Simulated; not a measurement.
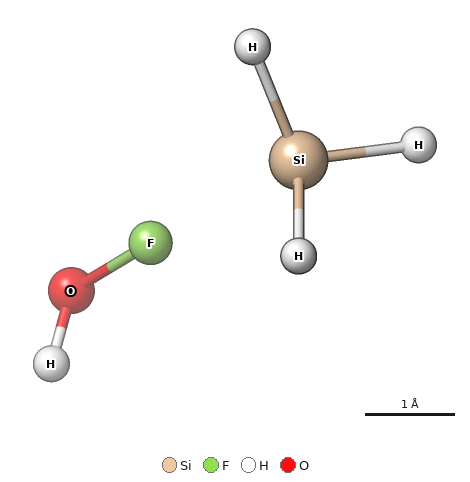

Figure 1. The starting structure (ball-and-stick view, seen at a tilt). Bond lengths as drawn: F–O 1.45 Å, H–O 0.97 Å and H–Si 1.49 Å.

SiH$_{4}$OF: molecular dynamics (part 1 of 5)

System: SiH$_{4}$OF, multiplicity 2.
Method: UKS PBE0-D4/def2-SVP.

It belongs to a series of runs on one base structure; here: dynamics from the highest image of the converged band.

Input:
```yaml
crystal:
  periodic: [false, false, false]
  atoms:
    - { symbol: Si, position_ang: [0.070181, 0.103799, -0.311181] }
    - { symbol: F, position_ang: [-0.040524, -0.053582, 2.377307] }
    - { symbol: H, position_ang: [1.490262, 0.093237, -0.771691] }
    - { symbol: H, position_ang: [-0.637506, 1.344458, -0.745221] }
    - { symbol: H, position_ang: [-0.655275, -1.120218, -0.766106] }
    - { symbol: O, position_ang: [-0.130884, -0.162463, 3.819458] }
    - { symbol: H, position_ang: [-0.609256, -1.006329, 3.855934] }
magnetization:
  spin_polarized: true
  initial_magnetization: 1
basis:
  gaussian: { orbitals: def2-SVP }
hamiltonian:
  xc: pbe0
  dispersion: d4
md:
  timestep: 0.5
  n_steps: 200
  ensemble: nve
  temperature: 300.0
  initial_velocities: maxwell_boltzmann
  seed: 9823
```

Hardware: 2 threads of Intel Xeon (Granite Rapids), 32 GiB of memory available, shared host.

Launch command:
```bash
dft run input.yaml --threads 2 --pin off --max-ram 3072MiB --backend cpu --events-out ev --progress --plain --runs-dir out
```

The program's output:
```
Engine: dft, x86_64-unknown-linux-gnu
Functional definition: PBE0
  parameter a = 0.25
  parameter kappa = 0.804
  parameter beta = 0.06672455060314922
  exchange = (1 - a)*pbe_x(kappa = kappa, mu = beta*pi^2/3) + a*exact_x
  correlation = pbe_c(beta = beta)
677 factors; integrals over basis functions are off by at most 4.0e-4 eV
mean field evaluation 1: about -12684.0078 eV, gradient 2.3e1 eV
mean field evaluation 2: about -12663.7947 eV, gradient 5.8e1 eV
mean field evaluation 4: about -12686.4100 eV, gradient 4.4e0 eV
mean field evaluation 8: about -12686.6097 eV, gradient 2.4e-1 eV
mean field evaluation 16: about -12686.6100 eV, gradient 2.7e-4 eV
mean field -12686.61002420 eV, -466.2243190964 hartree, gradient 3.0e-5 eV, S^2 0.755220; 0 other end points of the search recorded, 0 dependent functions left out
the calculation of the forces begins
reference -12686.61004747 eV, -466.2243199515 hartree; 18, 17 occupied and 48, 49 virtual orbitals, 677 factors
md step     0: t =     0.00 fs  T =   300.0 K  F+E_penalty+E_count = -12686.66756244 eV  E_kin = 0.193890 eV  conserved = -12686.47367244 eV  (33 SCF iters)
these checks for a lower state are left out or cut short: starts, cluster_reference, orbital_swaps, neighbouring_geometries, increment
677 factors; integrals over basis functions are off by at most 4.1e-4 eV
mean field -12686.60921686 eV, -466.2242894271 hartree, gradient 2.2e-5 eV, S^2 0.755258; 0 other end points of the search recorded, 0 dependent functions left out
the calculation of the forces begins
reference -12686.60924014 eV, -466.2242902824 hartree; 18, 17 occupied and 48, 49 virtual orbitals, 677 factors
md step     1: t =     0.50 fs  T =   298.8 K  F+E_penalty+E_count = -12686.66679047 eV  E_kin = 0.193119 eV  conserved = -12686.47367128 eV  (29 SCF iters)
[... from here on the SCF iterations and repeated set-up lines of each step are left out, up to the last step ...]
md step     2: t =     1.00 fs  T =   295.4 K  F+E_penalty+E_count = -12686.66454891 eV  E_kin = 0.190888 eV  conserved = -12686.47366104 eV  (30 SCF iters)
md step     3: t =     1.50 fs  T =   289.9 K  F+E_penalty+E_count = -12686.66101577 eV  E_kin = 0.187372 eV  conserved = -12686.47364363 eV  (30 SCF iters)
md step     4: t =     2.00 fs  T =   282.9 K  F+E_penalty+E_count = -12686.65648745 eV  E_kin = 0.182867 eV  conserved = -12686.47362095 eV  (30 SCF iters)
md step     5: t =     2.50 fs  T =   275.0 K  F+E_penalty+E_count = -12686.65133742 eV  E_kin = 0.177741 eV  conserved = -12686.47359676 eV  (31 SCF iters)
md step     6: t =     3.00 fs  T =   266.7 K  F+E_penalty+E_count = -12686.64596030 eV  E_kin = 0.172386 eV  conserved = -12686.47357446 eV  (31 SCF iters)
md step     7: t =     3.50 fs  T =   258.6 K  F+E_penalty+E_count = -12686.64071785 eV  E_kin = 0.167161 eV  conserved = -12686.47355688 eV  (30 SCF iters)
md step     8: t =     4.00 fs  T =   251.2 K  F+E_penalty+E_count = -12686.63589367 eV  E_kin = 0.162348 eV  conserved = -12686.47354582 eV  (30 SCF iters)
md step     9: t =     4.50 fs  T =   244.7 K  F+E_penalty+E_count = -12686.63166416 eV  E_kin = 0.158122 eV  conserved = -12686.47354185 eV  (29 SCF iters)
md step    10: t =     5.00 fs  T =   239.1 K  F+E_penalty+E_count = -12686.62808895 eV  E_kin = 0.154544 eV  conserved = -12686.47354449 eV  (29 SCF iters)
md step    11: t =     5.50 fs  T =   234.5 K  F+E_penalty+E_count = -12686.62511949 eV  E_kin = 0.151567 eV  conserved = -12686.47355232 eV  (30 SCF iters)
md step    12: t =     6.00 fs  T =   230.6 K  F+E_penalty+E_count = -12686.62262223 eV  E_kin = 0.149059 eV  conserved = -12686.47356340 eV  (31 SCF iters)
md step    13: t =     6.50 fs  T =   227.2 K  F+E_penalty+E_count = -12686.62041098 eV  E_kin = 0.146835 eV  conserved = -12686.47357552 eV  (31 SCF iters)
md step    14: t =     7.00 fs  T =   223.9 K  F+E_penalty+E_count = -12686.61828323 eV  E_kin = 0.144697 eV  conserved = -12686.47358599 eV  (30 SCF iters)
md step    15: t =     7.50 fs  T =   220.4 K  F+E_penalty+E_count = -12686.61605949 eV  E_kin = 0.142466 eV  conserved = -12686.47359342 eV  (30 SCF iters)
md step    16: t =     8.00 fs  T =   216.7 K  F+E_penalty+E_count = -12686.61361699 eV  E_kin = 0.140022 eV  conserved = -12686.47359543 eV  (30 SCF iters)
md step    17: t =     8.50 fs  T =   212.5 K  F+E_penalty+E_count = -12686.61092283 eV  E_kin = 0.137332 eV  conserved = -12686.47359055 eV  (31 SCF iters)
md step    18: t =     9.00 fs  T =   208.1 K  F+E_penalty+E_count = -12686.60805581 eV  E_kin = 0.134477 eV  conserved = -12686.47357833 eV  (31 SCF iters)
md step    19: t =     9.50 fs  T =   203.7 K  F+E_penalty+E_count = -12686.60521216 eV  E_kin = 0.131652 eV  conserved = -12686.47355982 eV  (32 SCF iters)
md step    20: t =    10.00 fs  T =   199.8 K  F+E_penalty+E_count = -12686.60268776 eV  E_kin = 0.129150 eV  conserved = -12686.47353767 eV  (33 SCF iters)
md step    21: t =    10.50 fs  T =   197.0 K  F+E_penalty+E_count = -12686.60083429 eV  E_kin = 0.127318 eV  conserved = -12686.47351619 eV  (34 SCF iters)
md step    22: t =    11.00 fs  T =   195.7 K  F+E_penalty+E_count = -12686.59999245 eV  E_kin = 0.126492 eV  conserved = -12686.47350011 eV  (32 SCF iters)
md step    23: t =    11.50 fs  T =   196.4 K  F+E_penalty+E_count = -12686.60041685 eV  E_kin = 0.126923 eV  conserved = -12686.47349364 eV  (32 SCF iters)
md step    24: t =    12.00 fs  T =   199.2 K  F+E_penalty+E_count = -12686.60221031 eV  E_kin = 0.128711 eV  conserved = -12686.47349912 eV  (32 SCF iters)
md step    25: t =    12.50 fs  T =   203.9 K  F+E_penalty+E_count = -12686.60528715 eV  E_kin = 0.131771 eV  conserved = -12686.47351628 eV  (32 SCF iters)
md step    26: t =    13.00 fs  T =   210.2 K  F+E_penalty+E_count = -12686.60937741 eV  E_kin = 0.135835 eV  conserved = -12686.47354218 eV  (32 SCF iters)
md step    27: t =    13.50 fs  T =   217.4 K  F+E_penalty+E_count = -12686.61407273 eV  E_kin = 0.140501 eV  conserved = -12686.47357202 eV  (33 SCF iters)
md step    28: t =    14.00 fs  T =   224.8 K  F+E_penalty+E_count = -12686.61890214 eV  E_kin = 0.145302 eV  conserved = -12686.47360016 eV  (33 SCF iters)
md step    29: t =    14.50 fs  T =   231.8 K  F+E_penalty+E_count = -12686.62341886 eV  E_kin = 0.149797 eV  conserved = -12686.47362189 eV  (33 SCF iters)
md step    30: t =    15.00 fs  T =   237.7 K  F+E_penalty+E_count = -12686.62727563 eV  E_kin = 0.153641 eV  conserved = -12686.47363424 eV  (33 SCF iters)
md step    31: t =    15.50 fs  T =   242.4 K  F+E_penalty+E_count = -12686.63027281 eV  E_kin = 0.156636 eV  conserved = -12686.47363645 eV  (32 SCF iters)
md step    32: t =    16.00 fs  T =   245.6 K  F+E_penalty+E_count = -12686.63237176 eV  E_kin = 0.158742 eV  conserved = -12686.47362982 eV  (32 SCF iters)
md step    33: t =    16.50 fs  T =   247.7 K  F+E_penalty+E_count = -12686.63367613 eV  E_kin = 0.160059 eV  conserved = -12686.47361699 eV  (32 SCF iters)
md step    34: t =    17.00 fs  T =   248.8 K  F+E_penalty+E_count = -12686.63439148 eV  E_kin = 0.160790 eV  conserved = -12686.47360160 eV  (32 SCF iters)
md step    35: t =    17.50 fs  T =   249.4 K  F+E_penalty+E_count = -12686.63477343 eV  E_kin = 0.161188 eV  conserved = -12686.47358582 eV  (34 SCF iters)
md step    36: t =    18.00 fs  T =   249.9 K  F+E_penalty+E_count = -12686.63508159 eV  E_kin = 0.161509 eV  conserved = -12686.47357254 eV  (34 SCF iters)
md step    37: t =    18.50 fs  T =   250.6 K  F+E_penalty+E_count = -12686.63553726 eV  E_kin = 0.161974 eV  conserved = -12686.47356360 eV  (33 SCF iters)
md step    38: t =    19.00 fs  T =   251.8 K  F+E_penalty+E_count = -12686.63629344 eV  E_kin = 0.162733 eV  conserved = -12686.47356016 eV  (33 SCF iters)
md step    39: t =    19.50 fs  T =   253.5 K  F+E_penalty+E_count = -12686.63741441 eV  E_kin = 0.163852 eV  conserved = -12686.47356285 eV  (34 SCF iters)
md step    40: t =    20.00 fs  T =   255.8 K  F+E_penalty+E_count = -12686.63886467 eV  E_kin = 0.165293 eV  conserved = -12686.47357166 eV  (33 SCF iters)
md step    41: t =    20.50 fs  T =   258.3 K  F+E_penalty+E_count = -12686.64050842 eV  E_kin = 0.166923 eV  conserved = -12686.47358582 eV  (33 SCF iters)
md step    42: t =    21.00 fs  T =   260.7 K  F+E_penalty+E_count = -12686.64212195 eV  E_kin = 0.168518 eV  conserved = -12686.47360359 eV  (34 SCF iters)
md step    43: t =    21.50 fs  T =   262.7 K  F+E_penalty+E_count = -12686.64342106 eV  E_kin = 0.169799 eV  conserved = -12686.47362248 eV  (33 SCF iters)
md step    44: t =    22.00 fs  T =   263.8 K  F+E_penalty+E_count = -12686.64410222 eV  E_kin = 0.170463 eV  conserved = -12686.47363872 eV  (32 SCF iters)
md step    45: t =    22.50 fs  T =   263.4 K  F+E_penalty+E_count = -12686.64389714 eV  E_kin = 0.170247 eV  conserved = -12686.47364978 eV  (33 SCF iters)
md step    46: t =    23.00 fs  T =   261.4 K  F+E_penalty+E_count = -12686.64262474 eV  E_kin = 0.168972 eV  conserved = -12686.47365237 eV  (34 SCF iters)
md step    47: t =    23.50 fs  T =   257.8 K  F+E_penalty+E_count = -12686.64023829 eV  E_kin = 0.166593 eV  conserved = -12686.47364495 eV  (34 SCF iters)
md step    48: t =    24.00 fs  T =   252.5 K  F+E_penalty+E_count = -12686.63684902 eV  E_kin = 0.163221 eV  conserved = -12686.47362795 eV  (33 SCF iters)
md step    49: t =    24.50 fs  T =   246.2 K  F+E_penalty+E_count = -12686.63272014 eV  E_kin = 0.159116 eV  conserved = -12686.47360375 eV  (33 SCF iters)
md step    50: t =    25.00 fs  T =   239.3 K  F+E_penalty+E_count = -12686.62822879 eV  E_kin = 0.154652 eV  conserved = -12686.47357649 eV  (34 SCF iters)
md step    51: t =    25.50 fs  T =   232.5 K  F+E_penalty+E_count = -12686.62380196 eV  E_kin = 0.150251 eV  conserved = -12686.47355095 eV  (34 SCF iters)
md step    52: t =    26.00 fs  T =   226.4 K  F+E_penalty+E_count = -12686.61984061 eV  E_kin = 0.146309 eV  conserved = -12686.47353179 eV  (34 SCF iters)
md step    53: t =    26.50 fs  T =   221.5 K  F+E_penalty+E_count = -12686.61664873 eV  E_kin = 0.143127 eV  conserved = -12686.47352204 eV  (33 SCF iters)
md step    54: t =    27.00 fs  T =   218.0 K  F+E_penalty+E_count = -12686.61438490 eV  E_kin = 0.140862 eV  conserved = -12686.47352269 eV  (33 SCF iters)
md step    55: t =    27.50 fs  T =   215.9 K  F+E_penalty+E_count = -12686.61304583 eV  E_kin = 0.139513 eV  conserved = -12686.47353251 eV  (33 SCF iters)
md step    56: t =    28.00 fs  T =   215.0 K  F+E_penalty+E_count = -12686.61248396 eV  E_kin = 0.138935 eV  conserved = -12686.47354871 eV  (34 SCF iters)
md step    57: t =    28.50 fs  T =   214.9 K  F+E_penalty+E_count = -12686.61245134 eV  E_kin = 0.138884 eV  conserved = -12686.47356730 eV  (34 SCF iters)
md step    58: t =    29.00 fs  T =   215.2 K  F+E_penalty+E_count = -12686.61265906 eV  E_kin = 0.139075 eV  conserved = -12686.47358449 eV  (34 SCF iters)
md step    59: t =    29.50 fs  T =   215.4 K  F+E_penalty+E_count = -12686.61283653 eV  E_kin = 0.139239 eV  conserved = -12686.47359717 eV  (34 SCF iters)
md step    60: t =    30.00 fs  T =   215.3 K  F+E_penalty+E_count = -12686.61278061 eV  E_kin = 0.139177 eV  conserved = -12686.47360338 eV  (34 SCF iters)
md step    61: t =    30.50 fs  T =   214.7 K  F+E_penalty+E_count = -12686.61238704 eV  E_kin = 0.138785 eV  conserved = -12686.47360245 eV  (34 SCF iters)
md step    62: t =    31.00 fs  T =   213.6 K  F+E_penalty+E_count = -12686.61166197 eV  E_kin = 0.138067 eV  conserved = -12686.47359494 eV  (34 SCF iters)
md step    63: t =    31.50 fs  T =   212.2 K  F+E_penalty+E_count = -12686.61071523 eV  E_kin = 0.137132 eV  conserved = -12686.47358279 eV  (37 SCF iters)
md step    64: t =    32.00 fs  T =   210.7 K  F+E_penalty+E_count = -12686.60973571 eV  E_kin = 0.136168 eV  conserved = -12686.47356740 eV  (35 SCF iters)
md step    65: t =    32.50 fs  T =   209.5 K  F+E_penalty+E_count = -12686.60895913 eV  E_kin = 0.135407 eV  conserved = -12686.47355187 eV  (33 SCF iters)
md step    66: t =    33.00 fs  T =   209.0 K  F+E_penalty+E_count = -12686.60862455 eV  E_kin = 0.135086 eV  conserved = -12686.47353895 eV  (34 SCF iters)
md step    67: t =    33.50 fs  T =   209.5 K  F+E_penalty+E_count = -12686.60893183 eV  E_kin = 0.135401 eV  conserved = -12686.47353101 eV  (34 SCF iters)
md step    68: t =    34.00 fs  T =   211.2 K  F+E_penalty+E_count = -12686.61000427 eV  E_kin = 0.136475 eV  conserved = -12686.47352953 eV  (33 SCF iters)
md step    69: t =    34.50 fs  T =   214.0 K  F+E_penalty+E_count = -12686.61186413 eV  E_kin = 0.138329 eV  conserved = -12686.47353513 eV  (34 SCF iters)
md step    70: t =    35.00 fs  T =   218.0 K  F+E_penalty+E_count = -12686.61442486 eV  E_kin = 0.140878 eV  conserved = -12686.47354696 eV  (34 SCF iters)
md step    71: t =    35.50 fs  T =   222.7 K  F+E_penalty+E_count = -12686.61750321 eV  E_kin = 0.143940 eV  conserved = -12686.47356325 eV  (34 SCF iters)
md step    72: t =    36.00 fs  T =   227.9 K  F+E_penalty+E_count = -12686.62084730 eV  E_kin = 0.147266 eV  conserved = -12686.47358150 eV  (33 SCF iters)
md step    73: t =    36.50 fs  T =   233.0 K  F+E_penalty+E_count = -12686.62417554 eV  E_kin = 0.150577 eV  conserved = -12686.47359898 eV  (34 SCF iters)
md step    74: t =    37.00 fs  T =   237.7 K  F+E_penalty+E_count = -12686.62721885 eV  E_kin = 0.153606 eV  conserved = -12686.47361269 eV  (34 SCF iters)
md step    75: t =    37.50 fs  T =   241.6 K  F+E_penalty+E_count = -12686.62976270 eV  E_kin = 0.156141 eV  conserved = -12686.47362135 eV  (34 SCF iters)
md step    76: t =    38.00 fs  T =   244.6 K  F+E_penalty+E_count = -12686.63167763 eV  E_kin = 0.158055 eV  conserved = -12686.47362305 eV  (34 SCF iters)
md step    77: t =    38.50 fs  T =   246.5 K  F+E_penalty+E_count = -12686.63294343 eV  E_kin = 0.159326 eV  conserved = -12686.47361714 eV  (34 SCF iters)
md step    78: t =    39.00 fs  T =   247.6 K  F+E_penalty+E_count = -12686.63365784 eV  E_kin = 0.160054 eV  conserved = -12686.47360400 eV  (34 SCF iters)
md step    79: t =    39.50 fs  T =   248.3 K  F+E_penalty+E_count = -12686.63402970 eV  E_kin = 0.160445 eV  conserved = -12686.47358516 eV  (33 SCF iters)
md step    80: t =    40.00 fs  T =   248.8 K  F+E_penalty+E_count = -12686.63435453 eV  E_kin = 0.160791 eV  conserved = -12686.47356317 eV  (34 SCF iters)
md step    81: t =    40.50 fs  T =   249.8 K  F+E_penalty+E_count = -12686.63497360 eV  E_kin = 0.161432 eV  conserved = -12686.47354140 eV  (34 SCF iters)
md step    82: t =    41.00 fs  T =   251.7 K  F+E_penalty+E_count = -12686.63622142 eV  E_kin = 0.162698 eV  conserved = -12686.47352356 eV  (33 SCF iters)
md step    83: t =    41.50 fs  T =   255.1 K  F+E_penalty+E_count = -12686.63837009 eV  E_kin = 0.164858 eV  conserved = -12686.47351258 eV  (33 SCF iters)
md step    84: t =    42.00 fs  T =   260.1 K  F+E_penalty+E_count = -12686.64158427 eV  E_kin = 0.168074 eV  conserved = -12686.47351008 eV  (34 SCF iters)
md step    85: t =    42.50 fs  T =   266.7 K  F+E_penalty+E_count = -12686.64589736 eV  E_kin = 0.172382 eV  conserved = -12686.47351554 eV  (37 SCF iters)
md step    86: t =    43.00 fs  T =   274.9 K  F+E_penalty+E_count = -12686.65121847 eV  E_kin = 0.177692 eV  conserved = -12686.47352670 eV  (34 SCF iters)
md step    87: t =    43.50 fs  T =   284.4 K  F+E_penalty+E_count = -12686.65736923 eV  E_kin = 0.183829 eV  conserved = -12686.47353978 eV  (34 SCF iters)
md step    88: t =    44.00 fs  T =   294.9 K  F+E_penalty+E_count = -12686.66414322 eV  E_kin = 0.190593 eV  conserved = -12686.47355034 eV  (34 SCF iters)
md step    89: t =    44.50 fs  T =   306.1 K  F+E_penalty+E_count = -12686.67137388 eV  E_kin = 0.197819 eV  conserved = -12686.47355468 eV  (34 SCF iters)
md step    90: t =    45.00 fs  T =   317.9 K  F+E_penalty+E_count = -12686.67899326 eV  E_kin = 0.205443 eV  conserved = -12686.47355043 eV  (35 SCF iters)
md step    91: t =    45.50 fs  T =   330.4 K  F+E_penalty+E_count = -12686.68706900 eV  E_kin = 0.213532 eV  conserved = -12686.47353712 eV  (34 SCF iters)
md step    92: t =    46.00 fs  T =   344.0 K  F+E_penalty+E_count = -12686.69581230 eV  E_kin = 0.222296 eV  conserved = -12686.47351594 eV  (35 SCF iters)
md step    93: t =    46.50 fs  T =   359.1 K  F+E_penalty+E_count = -12686.70555899 eV  E_kin = 0.232070 eV  conserved = -12686.47348942 eV  (33 SCF iters)
md step    94: t =    47.00 fs  T =   376.4 K  F+E_penalty+E_count = -12686.71673093 eV  E_kin = 0.243271 eV  conserved = -12686.47346031 eV  (34 SCF iters)
md step    95: t =    47.50 fs  T =   396.7 K  F+E_penalty+E_count = -12686.72979107 eV  E_kin = 0.256359 eV  conserved = -12686.47343181 eV  (33 SCF iters)
md step    96: t =    48.00 fs  T =   420.5 K  F+E_penalty+E_count = -12686.74519919 eV  E_kin = 0.271794 eV  conserved = -12686.47340497 eV  (34 SCF iters)
md step    97: t =    48.50 fs  T =   448.7 K  F+E_penalty+E_count = -12686.76338356 eV  E_kin = 0.290002 eV  conserved = -12686.47338131 eV  (34 SCF iters)
md step    98: t =    49.00 fs  T =   481.8 K  F+E_penalty+E_count = -12686.78472260 eV  E_kin = 0.311362 eV  conserved = -12686.47336091 eV  (33 SCF iters)
md step    99: t =    49.50 fs  T =   520.2 K  F+E_penalty+E_count = -12686.80954304 eV  E_kin = 0.336200 eV  conserved = -12686.47334338 eV  (35 SCF iters)
md step   100: t =    50.00 fs  T =   564.4 K  F+E_penalty+E_count = -12686.83812803 eV  E_kin = 0.364800 eV  conserved = -12686.47332779 eV  (40 SCF iters)
md step   101: t =    50.50 fs  T =   614.9 K  F+E_penalty+E_count = -12686.87073274 eV  E_kin = 0.397420 eV  conserved = -12686.47331236 eV  (39 SCF iters, 3 dispersion substeps)
md step   102: t =    51.00 fs  T =   672.0 K  F+E_penalty+E_count = -12686.90760854 eV  E_kin = 0.434312 eV  conserved = -12686.47329638 eV  (40 SCF iters, 3 dispersion substeps)
md step   103: t =    51.50 fs  T =   736.1 K  F+E_penalty+E_count = -12686.94902869 eV  E_kin = 0.475751 eV  conserved = -12686.47327728 eV  (41 SCF iters, 3 dispersion substeps)
md step   104: t =    52.00 fs  T =   807.8 K  F+E_penalty+E_count = -12686.99532521 eV  E_kin = 0.522072 eV  conserved = -12686.47325298 eV  (39 SCF iters, 3 dispersion substeps)
md step   105: t =    52.50 fs  T =   887.7 K  F+E_penalty+E_count = -12687.04692599 eV  E_kin = 0.573705 eV  conserved = -12686.47322127 eV  (38 SCF iters, 3 dispersion substeps)
md step   106: t =    53.00 fs  T =   976.6 K  F+E_penalty+E_count = -12687.10438898 eV  E_kin = 0.631208 eV  conserved = -12686.47318127 eV  (46 SCF iters, 3 dispersion substeps)
md step   107: t =    53.50 fs  T =  1075.8 K  F+E_penalty+E_count = -12687.16841903 eV  E_kin = 0.695285 eV  conserved = -12686.47313434 eV  (39 SCF iters, 3 dispersion substeps)
md step   108: t =    54.00 fs  T =  1186.4 K  F+E_penalty+E_count = -12687.23985268 eV  E_kin = 0.766769 eV  conserved = -12686.47308360 eV  (40 SCF iters, 3 dispersion substeps)
md step   109: t =    54.50 fs  T =  1309.9 K  F+E_penalty+E_count = -12687.31960520 eV  E_kin = 0.846569 eV  conserved = -12686.47303619 eV  (40 SCF iters, 3 dispersion substeps)
md step   110: t =    55.00 fs  T =  1447.6 K  F+E_penalty+E_count = -12687.40857159 eV  E_kin = 0.935571 eV  conserved = -12686.47300038 eV  (41 SCF iters, 3 dispersion substeps)
md step   111: t =    55.50 fs  T =  1600.7 K  F+E_penalty+E_count = -12687.50750229 eV  E_kin = 1.034517 eV  conserved = -12686.47298508 eV  (40 SCF iters, 3 dispersion substeps)
md step   112: t =    56.00 fs  T =  1769.9 K  F+E_penalty+E_count = -12687.61687312 eV  E_kin = 1.143876 eV  conserved = -12686.47299690 eV  (41 SCF iters, 3 dispersion substeps)
md step   113: t =    56.50 fs  T =  1955.4 K  F+E_penalty+E_count = -12687.73679518 eV  E_kin = 1.263747 eV  conserved = -12686.47304824 eV  (42 SCF iters, 3 dispersion substeps)
```

Time and hardware: the PBE0-D4/def2-SVP dynamics run behind this (7 atoms in its input) took 4.9 min of wall time on 2 threads of Intel Xeon 6975P-C (Granite Rapids). The machine was shared with other jobs. The program was a development build.
